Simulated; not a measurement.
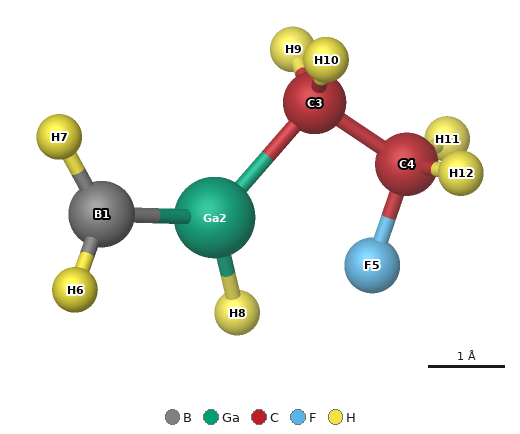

Fig. 1: The structure as given in the input (ball-and-stick view, seen at a tilt; atoms are numbered from 1 in the order of the input). Sticks mark near contacts.

## Two runs on C2H7BFGa

System: C2H7BFGa.
Method of run 1: RHF-MP2, frozen core/def2-SVP.

Text and figures count atoms from 1; the logs count them from 0 in places.

The input, run 1:
```yaml
crystal:
  periodic: [false, false, false]
  atoms:
    - { symbol: B, position_ang: [-2.522676, -0.250399, 0.280983] }
    - { symbol: Ga, position_ang: [-0.519886, -0.739528, 0.594031] }
    - { symbol: C, position_ang: [0.89962, -0.344418, -0.788721] }
    - { symbol: C, position_ang: [2.028873, 0.006367, 0.146004] }
    - { symbol: F, position_ang: [1.634683, -0.409063, 1.468614] }
    - { symbol: H, position_ang: [-3.234256, 0.128593, 1.180054] }
    - { symbol: H, position_ang: [-3.046795, -0.312211, -0.804179] }
    - { symbol: H, position_ang: [0.035787, -1.28164, 1.956832] }
    - { symbol: H, position_ang: [1.134964, -1.215356, -1.415274] }
    - { symbol: H, position_ang: [0.628286, 0.497066, -1.440823] }
    - { symbol: H, position_ang: [2.976918, -0.513572, -0.045686] }
    - { symbol: H, position_ang: [2.209557, 1.086525, 0.222203] }
basis:
  gaussian: { orbitals: def2-SVP }
hamiltonian:
  xc: hf
output:
  forces: true
correlation:
  method: mp2
```

Launched with:
```bash
dft run input.yaml --threads 1 --pin off --max-ram 2560MiB --backend cpu --events-out ev --progress --plain --runs-dir out
```

Hardware: 1 thread of Arm Neoverse N1, 98 GiB of memory available, shared host.

Output (run 1):
```
Engine: dft, aarch64-unknown-linux-gnu
Functional definition: HF
  exchange = exact_x
  correlation = 0
1250 factors; integrals over basis functions are off by at most 1.3e-3 eV
mean field evaluation 1: about -57867.1313 eV, gradient 2.9e1 eV
mean field evaluation 2: about -57867.2109 eV, gradient 3.0e1 eV
mean field evaluation 4: about -57869.7463 eV, gradient 3.6e0 eV
mean field evaluation 8: about -57869.7909 eV, gradient 2.4e-1 eV
mean field -57869.79123794 eV, -2126.6756024408 hartree, gradient 1.6e-6 eV, S^2 0.000000; 0 other end points of the search recorded, 0 dependent functions left out
13 core orbitals not correlated: weight in the atoms' cores, before any rotation towards them, 1.000 or more for the frozen orbitals, at most 0.000 for the correlated occupied ones
reference -57869.79123794 eV, -2126.6756024408 hartree; 19, 19 occupied and 91, 91 virtual orbitals, 1250 factors
second order -20.83465555 eV of doubles, -0.00000000 eV of singles
the calculation of the forces begins
mean field evaluation 16: about -57869.7024 eV, gradient 4.7e-1 eV
Total energy: -57890.62589349 eV, -2127.4412619102 hartree
Atom 0 at    -2.522676    -0.250399     0.280983 Å, force    -0.375763     0.224099    -0.122188 eV/Å
Atom 1 at    -0.519886    -0.739528     0.594031 Å, force    -0.384503    -0.308150     0.178939 eV/Å
Atom 2 at     0.899620    -0.344418    -0.788721 Å, force    -0.057643     0.127508     0.373495 eV/Å
Atom 3 at     2.028873     0.006367     0.146004 Å, force     0.233015    -0.221498     0.609262 eV/Å
Atom 4 at     1.634683    -0.409063     1.468614 Å, force     2.153406     1.279064    -0.679595 eV/Å
Atom 5 at    -3.234256     0.128593     1.180054 Å, force     0.018361     0.068351    -0.034021 eV/Å
Atom 6 at    -3.046795    -0.312211    -0.804179 Å, force    -0.086595    -0.126989     0.009021 eV/Å
Atom 7 at     0.035787    -1.281640     1.956832 Å, force    -1.473321    -0.975261    -0.080241 eV/Å
Atom 8 at     1.134964    -1.215356    -1.415274 Å, force    -0.075521    -0.076597    -0.039479 eV/Å
Atom 9 at     0.628286     0.497066    -1.440823 Å, force    -0.026501    -0.064146    -0.055592 eV/Å
Atom 10 at     2.976918    -0.513572    -0.045686 Å, force     0.031382     0.037908    -0.070472 eV/Å
Atom 11 at     2.209557     1.086525     0.222203 Å, force     0.043684     0.035712    -0.089130 eV/Å
Dipole moment:     0.191390     0.131507    -0.399247 e Å
```

For run 2 the input was changed thus:
```diff
-    - { symbol: C, position_ang: [0.89962, -0.344418, -0.788721] }
-    - { symbol: C, position_ang: [2.028873, 0.006367, 0.146004] }
-    - { symbol: F, position_ang: [1.634683, -0.409063, 1.468614] }
+    - { symbol: C, position_ang: [0.334555, -0.60441, 2.420171] }
+    - { symbol: C, position_ang: [0.458148, -2.076979, 2.71722] }
+    - { symbol: F, position_ang: [0.216504, -2.784149, 1.484831] }
-    - { symbol: H, position_ang: [0.035787, -1.28164, 1.956832] }
-    - { symbol: H, position_ang: [1.134964, -1.215356, -1.415274] }
-    - { symbol: H, position_ang: [0.628286, 0.497066, -1.440823] }
-    - { symbol: H, position_ang: [2.976918, -0.513572, -0.045686] }
-    - { symbol: H, position_ang: [2.209557, 1.086525, 0.222203] }
+    - { symbol: H, position_ang: [0.394162, -1.388489, -0.502896] }
+    - { symbol: H, position_ang: [1.311413, -0.102814, 2.394916] }
+    - { symbol: H, position_ang: [-0.308113, -0.090034, 3.147735] }
+    - { symbol: H, position_ang: [1.451882, -2.408658, 3.04639] }
+    - { symbol: H, position_ang: [-0.303709, -2.443936, 3.417299] }
```

Predict how the results change.

With the same method and basis, run 2 lies 17.7 kcal/mol lower. The largest force goes from 2.595 to 0.848 eV/Å.

Output (run 2):
```
Engine: dft, aarch64-unknown-linux-gnu
Functional definition: HF
  exchange = exact_x
  correlation = 0
1250 factors; integrals over basis functions are off by at most 1.3e-3 eV
mean field evaluation 1: about -57868.0324 eV, gradient 2.9e1 eV
mean field evaluation 2: about -57868.1074 eV, gradient 2.9e1 eV
mean field evaluation 4: about -57870.5970 eV, gradient 3.5e0 eV
mean field evaluation 8: about -57870.6386 eV, gradient 2.2e-1 eV
mean field -57870.63886760 eV, -2126.7067522563 hartree, gradient 1.4e-6 eV, S^2 0.000000; 0 other end points of the search recorded, 0 dependent functions left out
13 core orbitals not correlated: weight in the atoms' cores, before any rotation towards them, 1.000 or more for the frozen orbitals, at most 0.000 for the correlated occupied ones
reference -57870.63886760 eV, -2126.7067522563 hartree; 19, 19 occupied and 91, 91 virtual orbitals, 1250 factors
second order -20.75486206 eV of doubles, -0.00000000 eV of singles
the calculation of the forces begins
mean field evaluation 16: about -57870.6389 eV, gradient 1.4e-6 eV
Total energy: -57891.39372965 eV, -2127.4694793687 hartree
Atom 0 at    -2.522676    -0.250399     0.280983 Å, force    -0.539473     0.181861    -0.052538 eV/Å
Atom 1 at    -0.519886    -0.739528     0.594031 Å, force     0.656265    -0.524242    -0.117168 eV/Å
Atom 2 at     0.334555    -0.604410     2.420171 Å, force    -0.065952     0.142924    -0.061920 eV/Å
Atom 3 at     0.458148    -2.076979     2.717220 Å, force     0.074619    -0.176392    -0.210720 eV/Å
Atom 4 at     0.216504    -2.784149     1.484831 Å, force    -0.219933    -0.241745     0.654665 eV/Å
Atom 5 at    -3.234256     0.128593     1.180054 Å, force    -0.027901    -0.030085    -0.011853 eV/Å
Atom 6 at    -3.046795    -0.312211    -0.804179 Å, force     0.013297     0.007030     0.015818 eV/Å
Atom 7 at     0.394162    -1.388489    -0.502896 Å, force     0.041646     0.614683    -0.299259 eV/Å
Atom 8 at     1.311413    -0.102814     2.394916 Å, force     0.029677     0.009960    -0.014901 eV/Å
Atom 9 at    -0.308113    -0.090034     3.147735 Å, force     0.036757    -0.003701     0.020591 eV/Å
Atom 10 at     1.451882    -2.408658     3.046390 Å, force    -0.005267     0.010022     0.023726 eV/Å
Atom 11 at    -0.303709    -2.443936     3.417299 Å, force     0.006264     0.009685     0.053560 eV/Å
Dipole moment:     0.019972     0.185466     0.413511 e Å
```

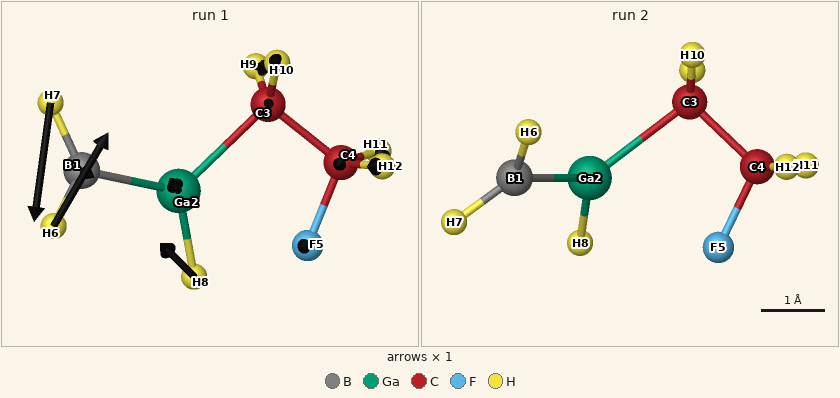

Fig. 2: The two input geometries at one scale (ball-and-stick view, seen at a tilt). The black arrows on the first give the shifts of the atoms after the best rigid fit, at true length. The largest move after the best rigid fit is that of H7, 1.93 Å. Largest moves by element: H 1.93 Å, Ga 0.38 Å, F 0.29 Å, B 0.24 Å, C 0.23 Å.

The two runs side by side:

| quantity | run 1 | run 2 |
| --- | --- | --- |
| outcome | converged | converged |
| total energy (hartree) | −2127.441262 | −2127.469479 |
| largest force (eV/Å) | 2.595 | 0.848 |
| wall time (shared host) | 18 s | 17 s |
